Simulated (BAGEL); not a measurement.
# NH+ (SMILES [NH+]): FCI/STO-3G (density fitting with qzvpp-jkfit)

Aim: the vertical doublet–quartet gap of NH+ at FCI/STO-3G (density fitting with qzvpp-jkfit), from 2 runs. 

Program for the calculation: BAGEL 1.2.2.

3 further runs of the same task are left out: 3 set aside as unsound or not needed.

### Step 1. The molecule

The species is NH+ (2 atoms), meant as a doublet with charge +1. SMILES: `[NH+]`. Geometry: relaxed at GFN2-xTB.

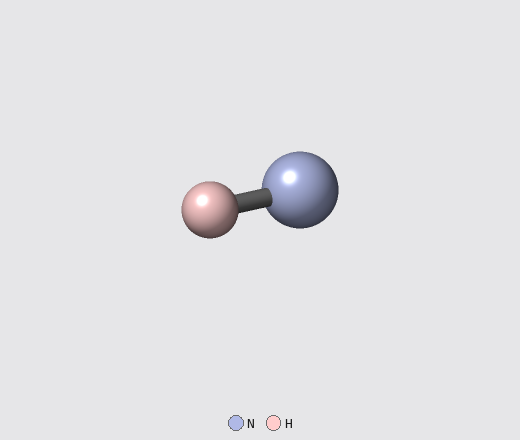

The structure, seen from a chosen angle (nitrogen light blue, hydrogen pink).

### Step 2. A single-point energy at FCI/STO-3G (density fitting with qzvpp-jkfit)

Contents of calc.json:

```json
{ "bagel": [

{
  "title": "molecule",
  "basis": "sto-3g",
  "df_basis": "qzvpp-jkfit",
  "angstrom": true,
  "geometry": [
    { "atom": "N", "xyz": [    0.000000,    0.000000,    0.000000 ] },
    { "atom": "H", "xyz": [    0.000000,    0.000000,    1.092650 ] }
  ]
},
{
  "title": "hf",
  "charge": 2
},
{
  "title": "fci",
  "nstate": 1,
  "charge": 1,
  "ncore": 1,
  "nspin": 1
}

]}
```

Run with:

```bash
$ BAGEL_NUM_THREADS=1 BAGEL calc.json > calc.out
```

The log of the run:

```text
* using 1 threads per process

  ===============================================================
  ===============================================================

  *** Geometry ***

  { "atom" : "N", "xyz" : [      0.000000,      0.000000,      0.000000 ] },
  { "atom" : "H", "xyz" : [      0.000000,      0.000000,      2.064809 ] },

  Number of auxiliary basis functions:       95

  Since a DF basis is specified, we compute 2- and 3-index integrals:
    o Being stored without compression. Storage requirement is 0.000 GB

  Number of basis functions:        6
  Number of electrons      :        8

    * METHOD: MOLECULE                             0.03

  *** RHF ***

  === Nuclear Repulsion ===
     3.3901436642

      * DIIS with orbital gradients will be used.

  === RHF iteration (sto-3g) ===
      0        -52.72407036          0.10007927           0.00
      1        -52.83833170          0.01196953           0.00
      2        -52.84011555          0.00048419           0.00
      3        -52.84011916          0.00004683           0.00
      4        -52.84011919          0.00000198           0.00
      5        -52.84011919          0.00000000           0.00
    * SCF iteration converged.

    * Permanent dipole moment:
           (    0.000000,    -0.000000,    -0.973896) a.u.

    * METHOD: HF                                   0.04

  ---------------------------
        FCI calculation
  ---------------------------

  Performs exactly the same way as Knowles & Handy 1984 CPL

  o alpha-beta strings
      length:            20
  o size of the space
      determinant space:  100
      spin-adapted space: 75

  o single displacement lists (alpha)
      length:            90
  o single displacement lists (beta)
      length:            80

     guess   0:   closed 11...                open ..1..

  === FCI iteration ===

      0  0       -53.80180632     2.76e-02      0.00
      1  0       -53.87094491     8.13e-03      0.00
      2  0       -53.87509466     1.30e-03      0.00
      3  0       -53.87520906     2.43e-04      0.00
      4  0       -53.87521421     7.16e-05      0.00
      5  0       -53.87521464     1.04e-05      0.00
      6  0       -53.87521465     2.04e-06      0.00
      7  0       -53.87521465     2.60e-07      0.00
      8  0       -53.87521465     4.58e-08      0.00
      9  0       -53.87521465     5.30e-09      0.00
     10  0       -53.87521465     3.87e-10      0.00
     11  0 *     -53.87521465     3.18e-11      0.00

     * ci vector, state   0, <S^2> = 0.7500
       22a..    -0.9598562749
       2aa.b     0.1384777983
       2ba.a    -0.1211238029
       2.a2.    -0.1063870974
       .2a2.    -0.0876673211
       a2a.b     0.0868891426
       2.a.2    -0.0634905269
       aba2.     0.0563503220
       baa2.     0.0515089080
       b2a.a    -0.0511274425

    * METHOD: FCI                                  0.00

  ===============================================================
```

Wall time 0.66 s (1 thread of Intel Xeon at 2.50GHz (Skylake/Cascade Lake), shared host); peak memory 0.081 GiB.

### Step 3. The quartet, same level

Contents of calc.json:

```json
{ "bagel": [

{
  "title": "molecule",
  "basis": "sto-3g",
  "df_basis": "qzvpp-jkfit",
  "angstrom": true,
  "geometry": [
    { "atom": "N", "xyz": [       0.000000,       0.000000,       0.000000 ] },
    { "atom": "H", "xyz": [       0.000000,       0.000000,       1.092650 ] }
  ]
},

{
  "title": "hf",
  "charge": 2
},

{
  "title": "fci",
  "nstate": 1,
  "charge": 1,
  "ncore": 1,
  "nspin": 3
}

]}
```

Run with:

```bash
$ BAGEL_NUM_THREADS=1 BAGEL calc.json > calc.out
```

The log of the run:

```text
* using 1 threads per process

  ===============================================================
  ===============================================================

  *** Geometry ***

  { "atom" : "N", "xyz" : [      0.000000,      0.000000,      0.000000 ] },
  { "atom" : "H", "xyz" : [      0.000000,      0.000000,      2.064809 ] },

  Number of auxiliary basis functions:       95

  Since a DF basis is specified, we compute 2- and 3-index integrals:
    o Being stored without compression. Storage requirement is 0.000 GB

  Number of basis functions:        6
  Number of electrons      :        8

    * METHOD: MOLECULE                             0.04

  *** RHF ***

  === Nuclear Repulsion ===
     3.3901436642

      * DIIS with orbital gradients will be used.

  === RHF iteration (sto-3g) ===
      0        -52.72407036          0.10007927           0.00
      1        -52.83833170          0.01196953           0.00
      2        -52.84011555          0.00048419           0.00
      3        -52.84011916          0.00004683           0.00
      4        -52.84011919          0.00000198           0.00
      5        -52.84011919          0.00000000           0.00
    * SCF iteration converged.

    * Permanent dipole moment:
           (    0.000000,    -0.000000,    -0.973896) a.u.

    * METHOD: HF                                   0.07

  ---------------------------
        FCI calculation
  ---------------------------

  Performs exactly the same way as Knowles & Handy 1984 CPL

  o alpha-beta strings
      length:            10
  o size of the space
      determinant space:  25
      spin-adapted space: 24

  o single displacement lists (alpha)
      length:            40
  o single displacement lists (beta)
      length:            25

     guess   0:   closed 1....                open .111.

  === FCI iteration ===

      0  0       -53.84640903     4.07e-02      0.00
      1  0       -53.89384880     6.80e-03      0.00
      2  0       -53.89475613     1.49e-03      0.00
      3  0       -53.89483794     3.85e-04      0.00
      4  0       -53.89484028     3.74e-05      0.00
      5  0       -53.89484030     4.36e-06      0.00
      6  0       -53.89484030     2.03e-07      0.00
      7  0       -53.89484030     4.98e-09      0.00
      8  0 *     -53.89484030     2.53e-15      0.00

     * ci vector, state   0, <S^2> = 3.7500
       2aaa.     0.9684465980
       a2aa.    -0.1460102058
       aaaab     0.1290574771
       2.aaa    -0.0960657319
       baaaa    -0.0802345673

    * METHOD: FCI                                  0.01

  ===============================================================
```

It took 0.6 s on 1 thread of Intel Xeon at 2.50GHz (Skylake/Cascade Lake), shared host; peak memory 0.081 GiB.

### Step 4. Outcome

At FCI/STO-3G (density fitting with qzvpp-jkfit), 1 core orbital frozen:

| quantity | value |
| --- | --- |
| doublet: total energy | -53.87521 Eh |
| quartet: total energy | -53.89484 Eh |
| vertical energy of the quartet above the doublet | -0.534 eV |

What this shows: At this shape the quartet lies 0.53 eV (51.5 kJ/mol) below the doublet. In a minimal basis such a difference can be off by several eV, whatever the method.
